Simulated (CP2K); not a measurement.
# PBE0/TZV2P-MOLOPT-PBE0-GTH (core potential) run of AlSnSiH7 (SMILES [SiH3][AlH][SnH3])

What is the energy change on altering one bond length of AlSnSiH7 at PBE0/TZV2P-MOLOPT-PBE0-GTH (core potential)? 

The results are computed with CP2K 2026.2.

6 further runs of the same task are left out: 1 that didn't finish, 5 set aside as unsound or not needed. Runs told in other sessions of the task aren't counted.

## Step 1: The structure to begin with

AlSnSiH7: 10 atoms, total charge 0, spin state singlet. SMILES: `[SiH3][AlH][SnH3]`. The shape is that of a PBE0-D4/def2-TZVP optimisation.

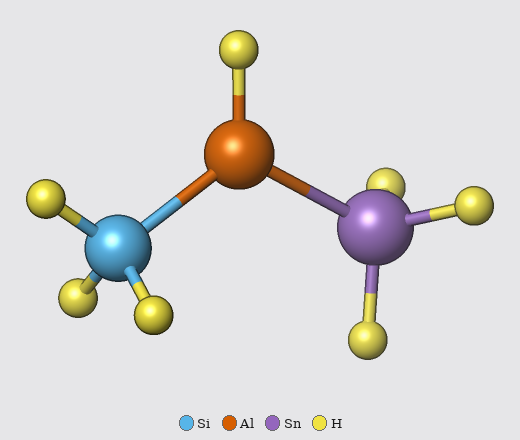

The structure, seen from a chosen angle (silicon blue, aluminium orange, tin purple, hydrogen yellow).

## Step 2: A single-point energy at PBE0/TZV2P-MOLOPT-PBE0-GTH (core potential)

Input file molecule.xyz:

```xyz
10

Si    -1.727600     1.016900    -0.987400
Al     0.630900     0.366100    -0.771800
Sn     1.403800    -1.143700     1.279600
H     -2.584500    -0.202700    -1.056000
H     -2.025800     1.852500    -2.183800
H     -2.154500     1.780100     0.221500
H      1.723200     0.824500    -1.833100
H      2.608000    -0.374300     2.224600
H      0.128400    -1.541500     2.349800
H      2.081400    -2.629000     0.759800
```

Input file mol.inp:

```
&GLOBAL
  PROJECT_NAME mol
  RUN_TYPE ENERGY
  PRINT_LEVEL MEDIUM
&END

&FORCE_EVAL
  METHOD Quickstep
  &DFT
    BASIS_SET_FILE_NAME BASIS_MOLOPT_UZH
    BASIS_SET_FILE_NAME BASIS_ADMM_UZH
    POTENTIAL_FILE_NAME POTENTIAL_UZH
    ! Quickstep
    &QS
      METHOD GPW
      EPS_DEFAULT 1.0E-10
    &END
    ! real-space grids
    &MGRID
      CUTOFF 400
      REL_CUTOFF 50
      NGRIDS 4
    &END
    ! no periodic images
    &POISSON
      PERIODIC NONE
      POISSON_SOLVER MULTIPOLE
    &END
    &SCF
      SCF_GUESS ATOMIC
      EPS_SCF 1.0E-06
      MAX_SCF 100
      ADDED_MOS 5
      &DIAGONALIZATION
        ALGORITHM STANDARD
      &END
      &MIXING
        METHOD DIRECT_P_MIXING
        ALPHA 0.4
      &END
    &END
    ! functional
    &XC
      &XC_FUNCTIONAL
        &PBE
          SCALE_X 0.75
          SCALE_C 1.0
        &END
      &END
      ! exact exchange
      &HF
        FRACTION 0.25
        &SCREENING
          EPS_SCHWARZ 1.0E-09
        &END
        &MEMORY
          MAX_MEMORY 1050
        &END
      &END
    &END
    &AUXILIARY_DENSITY_MATRIX_METHOD
      ADMM_TYPE ADMMS
      EXCH_CORRECTION_FUNC PBEX
    &END
    ! extra output
    &PRINT
      &MOMENTS
        PERIODIC F
        REFERENCE COM
        MAX_MOMENT 1
      &END
      &MO ON
        ENERGIES T
        OCCUPATION_NUMBERS T
        NDIGITS 6
        &EACH
          QS_SCF 0
        &END
        ADD_LAST NUMERIC
      &END
      &HIRSHFELD OFF
      &END
    &END
  &END
  &SUBSYS
    &CELL
      ABC 12.2 11.5 11.5
      PERIODIC NONE
    &END
    &TOPOLOGY
      COORD_FILE_NAME molecule.xyz
      COORD_FILE_FORMAT XYZ
      &CENTER_COORDINATES
      &END
    &END
    &KIND Si
      BASIS_SET ORB TZV2P-MOLOPT-PBE0-GTH-q4
      BASIS_SET AUX_FIT admm-tzp-q4
      POTENTIAL GTH-PBE0-q4
    &END
    &KIND Al
      BASIS_SET ORB TZV2P-MOLOPT-PBE0-GTH-q3
      BASIS_SET AUX_FIT admm-tzp-q3
      POTENTIAL GTH-PBE0-q3
    &END
    &KIND Sn
      BASIS_SET ORB TZV2P-MOLOPT-PBE0-GTH-q4
      BASIS_SET AUX_FIT admm-tzp-q4
      POTENTIAL GTH-PBE0-q4
    &END
    &KIND H
      BASIS_SET ORB TZV2P-MOLOPT-PBE0-GTH-q1
      BASIS_SET AUX_FIT admm-tzp-q1
      POTENTIAL GTH-PBE0-q1
    &END
  &END
&END
```

Launch:

```console
OMP_NUM_THREADS=1 cp2k.psmp -i mol.inp > mol.out 2>&1
```

Standard output, cut to the lines that bear on the results:

```text
CP2K| version string:                                       CP2K version 2026.2
[...]
 GLOBAL| Method name                                                        CP2K
[...]
 GLOBAL| Run type                                                         ENERGY
[...]
 DFT| Spin restricted Kohn-Sham (RKS) calculation                            RKS
 DFT| Multiplicity                                                             1
[...]
 DFT| Charge                                                                   0
[...]
 FUNCTIONAL| PBE:
 QS| Method:                                                                 GPW
[...]
 QS| Density cutoff [a.u.]:                                                200.0
[...]
 QS| Relative density cutoff [a.u.]:                                        25.0
[...]
                             - Atoms:                                         10
[...]
                             - Spherical basis functions:                    185
[...]
 Number of electrons:                                                         18
[...]
     1 P_Mix/Diag. 0.40E+00    5.4     2.26831861       -11.9355229558 -1.19E+01
[...]
    14 DIIS/Diag.  0.50E-06    4.8     0.00000065       -13.5272657266 -6.21E-12
  *** SCF run converged in    14 steps ***
[...]
  Overlap energy of the core charge distribution:               0.00000131566501
  Self energy of the core charge distribution:                -32.96167354430909
  Core Hamiltonian energy:                                      8.16358508350590
  Hartree energy:                                              16.62784475579213
  Exchange-correlation energy:                                 -4.13370778791405
  Hartree-Fock Exchange energy:                                -1.22331554929610
  Total energy:                                               -13.52726572655620
[...]
                     Mulliken Population Analysis
 #  Atom  Element  Kind  Atomic population                           Net charge
       1     Si       1          3.764846                              0.235154
       2     Al       2          2.924814                              0.075186
       3     Sn       3          3.872760                              0.127240
       4     H        4          1.059918                             -0.059918
       5     H        4          1.060984                             -0.060984
       6     H        4          1.059762                             -0.059762
       7     H        4          1.072801                             -0.072801
       8     H        4          1.061242                             -0.061242
       9     H        4          1.061822                             -0.061822
      10     H        4          1.061051                             -0.061051
 # Total charge                             18.000000                 -0.000000
[...]
  Dipole moment [Debye]
    X= -0.1163336E+00 Y=  0.3987418E+00 Z= -0.5773109E+00  Total=      0.7112077
 ENERGY| Total FORCE_EVAL ( QS ) energy [hartree]            -13.527265726556202
[...]
```

Wall time 67 s (1 thread of Arm Neoverse V2, shared host); peak memory 1.4 GiB.

## Step 3: The distorted shape at the same level

Input file gas.inp:

```
&GLOBAL
    PROJECT_NAME gas
    RUN_TYPE ENERGY
    PRINT_LEVEL MEDIUM
&END GLOBAL

&FORCE_EVAL
    METHOD Quickstep
    &DFT
        BASIS_SET_FILE_NAME BASIS_MOLOPT_UZH
        BASIS_SET_FILE_NAME BASIS_ADMM_UZH
        POTENTIAL_FILE_NAME POTENTIAL_UZH
        CHARGE 0
        MULTIPLICITY 1
        # Quickstep
        &QS
            METHOD GPW
            EPS_DEFAULT 1.0E-10
        &END QS
        &MGRID
            CUTOFF 400
            REL_CUTOFF 50
            NGRIDS 4
        &END MGRID
        &POISSON
            PERIODIC NONE
            POISSON_SOLVER MULTIPOLE
        &END POISSON
        &SCF
            SCF_GUESS ATOMIC
            EPS_SCF 1.0E-06
            MAX_SCF 100
            ADDED_MOS 5
            &DIAGONALIZATION
                ALGORITHM STANDARD
            &END DIAGONALIZATION
            &MIXING
                METHOD DIRECT_P_MIXING
                ALPHA 0.4
            &END MIXING
        &END SCF
        &XC
            &XC_FUNCTIONAL
                &PBE
                    SCALE_X 0.75
                    SCALE_C 1.0
                &END PBE
            &END XC_FUNCTIONAL
            # exact exchange
            &HF
                FRACTION 0.25
                &SCREENING
                    EPS_SCHWARZ 1.0E-09
                    SCREEN_ON_INITIAL_P F
                &END SCREENING
                &INTERACTION_POTENTIAL
                    POTENTIAL_TYPE COULOMB
                &END INTERACTION_POTENTIAL
                &MEMORY
                    MAX_MEMORY 1050
                &END MEMORY
            &END HF
        &END XC
        &AUXILIARY_DENSITY_MATRIX_METHOD
            ADMM_TYPE ADMMS
            EXCH_CORRECTION_FUNC PBEX
        &END AUXILIARY_DENSITY_MATRIX_METHOD
        &PRINT
            &MOMENTS
                PERIODIC F
                REFERENCE COM
                MAX_MOMENT 1
            &END MOMENTS
            &MO ON
                ENERGIES T
                OCCUPATION_NUMBERS T
                NDIGITS 6
                &EACH
                    QS_SCF 0
                &END EACH
                ADD_LAST NUMERIC
            &END MO
            &HIRSHFELD OFF
            &END HIRSHFELD
        &END PRINT
    &END DFT
    # atoms, cell and kinds
    &SUBSYS
        # vacuum box
        &CELL
            ABC [angstrom] 12.2 12.7 11.5
            PERIODIC NONE
        &END CELL
        &COORD
            Si     4.352904     8.349284     4.679600
            Al     6.711403     7.698484     4.895200
            Sn     7.484303     6.188684     6.946600
            H      3.496003     7.129684     4.611000
            H      4.054703     9.184884     3.483200
            H      3.926003     9.112484     5.888500
            H      7.803703     8.156884     3.833900
            H      8.688504     6.958084     7.891600
            H      6.208904     5.790884     8.016800
            H      8.703996     3.515116     6.010950
        &END COORD
        &KIND Si
            BASIS_SET ORB TZV2P-MOLOPT-PBE0-GTH-q4
            BASIS_SET AUX_FIT admm-tzp-q4
            POTENTIAL GTH-PBE0-q4
        &END KIND
        &KIND Al
            BASIS_SET ORB TZV2P-MOLOPT-PBE0-GTH-q3
            BASIS_SET AUX_FIT admm-tzp-q3
            POTENTIAL GTH-PBE0-q3
        &END KIND
        &KIND Sn
            BASIS_SET ORB TZV2P-MOLOPT-PBE0-GTH-q4
            BASIS_SET AUX_FIT admm-tzp-q4
            POTENTIAL GTH-PBE0-q4
        &END KIND
        &KIND H
            BASIS_SET ORB TZV2P-MOLOPT-PBE0-GTH-q1
            BASIS_SET AUX_FIT admm-tzp-q1
            POTENTIAL GTH-PBE0-q1
        &END KIND
    &END SUBSYS
&END FORCE_EVAL
```

Launch:

```console
OMP_NUM_THREADS=1 cp2k.psmp gas.inp > gas.out
```

Standard output, cut to the lines that bear on the results:

```text
CP2K| version string:                                       CP2K version 2026.2
[...]
 GLOBAL| Method name                                                        CP2K
[...]
 GLOBAL| Run type                                                         ENERGY
[...]
 GENERATE| WARNING:: No connections detected for Hydrogen - Atom Nr:        10 !
 GENERATE|  Preliminary Number of Bonds generated:                             0
 GENERATE|  Achieved consistency in connectivity generation.
[...]
 DFT| Spin restricted Kohn-Sham (RKS) calculation                            RKS
 DFT| Multiplicity                                                             1
[...]
 DFT| Charge                                                                   0
[...]
 FUNCTIONAL| PBE:
 QS| Method:                                                                 GPW
[...]
 QS| Density cutoff [a.u.]:                                                200.0
[...]
 QS| Relative density cutoff [a.u.]:                                        25.0
[...]
                             - Atoms:                                         10
[...]
                             - Spherical basis functions:                    185
[...]
 Number of electrons:                                                         18
[...]
     1 P_Mix/Diag. 0.40E+00    5.7     2.18149008       -11.6564699585 -1.17E+01
[...]
    16 DIIS/Diag.  0.13E-06    5.1     0.00000018       -13.4187314869 -2.09E-12
  *** SCF run converged in    16 steps ***
[...]
  Overlap energy of the core charge distribution:               0.00000089343692
  Self energy of the core charge distribution:                -32.96167354430909
  Core Hamiltonian energy:                                      7.98077535134673
  Hartree energy:                                              16.79298762074701
  Exchange-correlation energy:                                 -4.04453054718941
  Hartree-Fock Exchange energy:                                -1.18629126097810
  Total energy:                                               -13.41873148694595
[...]
  Dipole moment [Debye]
    X= -0.1284741E+01 Y=  0.2545233E+01 Z= -0.1747658E+00  Total=      2.8564512
 ENERGY| Total FORCE_EVAL ( QS ) energy [hartree]            -13.418731486945948
[...]
```

It took 78 s on 1 thread of Arm Neoverse V2, shared host; peak memory 1.5 GiB.

## Step 4: What came out

At PBE0/TZV2P-MOLOPT-PBE0-GTH (core potential):

```
                                                           quantity         value
                                          first shape: total energy  -13.52727 Eh
                                         first shape: dipole moment        0.71 D
                                           first shape: HOMO energy      -7.15 eV
                                           first shape: LUMO energy      -2.51 eV
                                         first shape: HOMO–LUMO gap       4.63 eV
                                      distorted shape: total energy  -13.41873 Eh
                                     distorted shape: dipole moment        2.86 D
                                       distorted shape: HOMO energy      -6.41 eV
                                       distorted shape: LUMO energy      -3.43 eV
                                     distorted shape: HOMO–LUMO gap       2.98 eV
energy change with the Sn3–H10 bond stretched from 1.713 to 3.084 Å      2.953 eV
```

**Reading.** One bond (distorted shape) is far stretched, which a spin-restricted single reference describes badly; a broken-symmetry solution may lie lower. With the Sn3–H10 bond stretched from 1.713 to 3.084 Å the energy rises by 2.95 eV (285 kJ/mol). A restricted reference can't describe the breaking bond well at this length.
